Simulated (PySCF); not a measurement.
**C2H2S (ethynethiol): HF/STO-3G**

What is the vertical ionisation energy of C2H2S (ethynethiol) at HF/STO-3G? The job is set up through a Python script.

The results are computed with PySCF 2.14.0.

4 further runs of the same task are left out: 2 that didn't finish, 2 set aside as unsound or not needed.

## Step 1: Starting point

C2H2S: 5 atoms, total charge 0, spin state singlet. SMILES: `C#CS`. Geometry: relaxed at PBE0-D4/def2-TZVP.

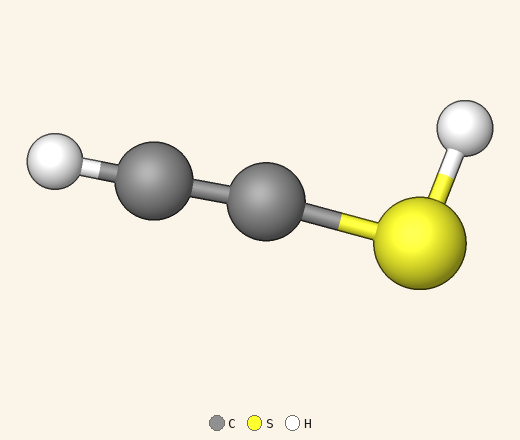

The structure, seen from a chosen angle (carbon grey, sulfur yellow, hydrogen white).

## Step 2: A single-point energy at HF/STO-3G

job.py

```python
from pyscf import gto

mol = gto.M(
    atom='''
C       -1.196800      -0.342000       0.001900
C        0.000700      -0.223700       0.026100
S        1.678900      -0.197600       0.083400
H       -2.256800      -0.433400      -0.021800
H        1.823900       1.123100      -0.131000
''',
    charge=0,
    max_memory=1860,
    verbose=4,
    basis='sto-3g',
)

calc0 = mol.RHF()
calc0.conv_tol = 1e-10
calc0.kernel()
if not calc0.converged:
    calc0 = calc0.newton().run(calc0.mo_coeff, calc0.mo_occ)

e_tot = calc0.e_tot
print(f'total energy: {e_tot:.8f} hartree')
```

Started as:

```bash
OMP_NUM_THREADS=1 python job.py
```

Output:

```text
PySCF version 2.14.0

[INPUT] num. atoms = 5
[INPUT] num. electrons = 30
[INPUT] charge = 0
[INPUT] spin (= nelec alpha-beta = 2S) = 0
[INPUT] symmetry False subgroup None
[INPUT] Mole.unit = angstrom
[INPUT] Symbol           X                Y                Z      unit          X                Y                Z       unit  Magmom
[INPUT]  1 C     -1.196800000000  -0.342000000000   0.001900000000 AA   -2.261624225879  -0.646286334601   0.003590479637 Bohr   0.0
[INPUT]  2 C      0.000700000000  -0.223700000000   0.026100000000 AA    0.001322808287  -0.422731734065   0.049321851851 Bohr   0.0
[INPUT]  3 S      1.678900000000  -0.197600000000   0.083400000000 AA    3.172661190532  -0.373409882214   0.157603158789 Bohr   0.0
[INPUT]  4 H     -2.256800000000  -0.433400000000  -0.021800000000 AA   -4.264733917918  -0.819007302386  -0.041196029516 Bohr   0.0
[INPUT]  5 H      1.823900000000   1.123100000000  -0.131000000000 AA    3.446671478594   2.122351410499  -0.247554122318 Bohr   0.0

nuclear repulsion = 78.9993816132217
number of shells = 13
number of NR pGTOs = 63
number of NR cGTOs = 21
basis = sto-3g
ecp = {}

******** <class 'pyscf.scf.hf.RHF'> ********
method = RHF
initial guess = minao
damping factor = 0
level_shift factor = 0
DIIS = <class 'pyscf.scf.diis.CDIIS'>
diis_start_cycle = 1
diis_space = 8
diis_damp = 0
SCF conv_tol = 1e-10
SCF conv_tol_grad = None
SCF max_cycles = 50
direct_scf = True
direct_scf_tol = 1e-13
Set gradient conv threshold to 1e-05
Initial guess from minao.
init E= -469.341172765058
  HOMO = -0.179115174816544  LUMO = 0.212309877801669  gap/eV = 10.65122
cycle= 1 E= -469.011689347111  delta_E= 0.329  |g|= 0.253  |ddm|=  3.2
  HOMO = -0.239106306878476  LUMO = 0.36133890660903  gap/eV = 16.33895
cycle= 2 E= -469.037996996846  delta_E= -0.0263  |g|= 0.093  |ddm|= 0.481
  HOMO = -0.253876818800021  LUMO = 0.363833498399003  gap/eV = 16.80875
cycle= 3 E= -469.040027107011  delta_E= -0.00203  |g|= 0.0553  |ddm|= 0.153
  HOMO = -0.259928953908592  LUMO = 0.362815780764019  gap/eV = 16.94575
cycle= 4 E= -469.04097194153  delta_E= -0.000945  |g|= 0.00714  |ddm|= 0.071
  HOMO = -0.258844783530144  LUMO = 0.36328304589187  gap/eV = 16.92896
cycle= 5 E= -469.040999719425  delta_E= -2.78e-05  |g|= 0.00191  |ddm|= 0.0132
  HOMO = -0.258926452310919  LUMO = 0.363685022493337  gap/eV = 16.94212
cycle= 6 E= -469.041004482291  delta_E= -4.76e-06  |g|= 0.000897  |ddm|= 0.00557
  HOMO = -0.259091948647468  LUMO = 0.363607345732937  gap/eV = 16.94451
cycle= 7 E= -469.041006009964  delta_E= -1.53e-06  |g|= 0.000315  |ddm|= 0.00409
  HOMO = -0.259092774775794  LUMO = 0.363644918432222  gap/eV = 16.94556
cycle= 8 E= -469.041006196275  delta_E= -1.86e-07  |g|= 3.29e-05  |ddm|= 0.00188
  HOMO = -0.2590889117631  LUMO = 0.363645189896991  gap/eV = 16.94546
cycle= 9 E= -469.041006197494  delta_E= -1.22e-09  |g|= 5.08e-06  |ddm|= 0.000149
  HOMO = -0.259089290714869  LUMO = 0.36364509147637  gap/eV = 16.94547
cycle= 10 E= -469.041006197513  delta_E= -1.92e-11  |g|= 1.31e-06  |ddm|= 1.47e-05
  HOMO = -0.259089194787845  LUMO = 0.363645174355013  gap/eV = 16.94547
Extra cycle  E= -469.041006197514  delta_E= -1.14e-12  |g|= 5.79e-07  |ddm|= 2.43e-06
converged SCF energy = -469.041006197514
total energy: -469.04100620 hartree
```

Wall time 0.83 s (1 thread of Arm Neoverse V1, shared host); peak memory 0.11 GiB.

## Step 3: The doublet cation, same level

input.py

```python
from pyscf import gto, scf

molecule = gto.M(
    atom='''
C     -2.261624    -0.646286     0.003590
C      0.001323    -0.422732     0.049322
S      3.172661    -0.373410     0.157603
H     -4.264734    -0.819007    -0.041196
H      3.446671     2.122351    -0.247554
''',
    verbose=3,
    basis='sto-3g',
    spin=1,
    charge=1,
    unit='bohr',
    max_memory=1860,
)

myscf = scf.UHF(molecule)
myscf.conv_tol = 1e-10
myscf.kernel()
if not myscf.converged:
    myscf = myscf.newton().run(myscf.mo_coeff, myscf.mo_occ)

e_tot = myscf.e_tot
print(f'total energy: {e_tot:.8f} hartree')
```

Started as:

```bash
OMP_NUM_THREADS=1 python input.py
```

Output:

```text
converged SCF energy = -468.811458997153  <S^2> = 1.0195499  2S+1 = 2.2534861
total energy: -468.81145900 hartree
```

It took 0.77 s on 1 thread of Arm Neoverse V1, shared host; peak memory 0.091 GiB.

## Step 4: Results

Level: HF/STO-3G.

```
                                          quantity          value
                       singlet C2H2S: total energy  -469.04101 Eh
                      singlet C2H2S: dipole moment         0.84 D
                        singlet C2H2S: HOMO energy       -7.05 eV
                        singlet C2H2S: LUMO energy        9.90 eV
                      singlet C2H2S: HOMO–LUMO gap       16.95 eV
                      doublet cation: total energy  -468.81146 Eh
doublet cation: HOMO energy (highest over α and β)      -17.02 eV
 doublet cation: LUMO energy (lowest over α and β)       -5.54 eV
                              doublet cation: ⟨S²⟩          1.020
vertical ionisation energy (to the doublet cation)       6.246 eV
```

**Reading.** The vertical ionisation energy comes to 6.25 eV (603 kJ/mol). The negative HOMO energy of the first species, 7.05 eV, lies 0.80 eV above that difference. In a minimal basis such a difference can be off by several eV, whatever the method. ⟨S²⟩ (doublet cation) is 1.02 where a pure doublet has 0.75: the reference is spin-contaminated. Mulliken charges (doublet cation) run from -0.12 on C2 to +0.70 on S3.
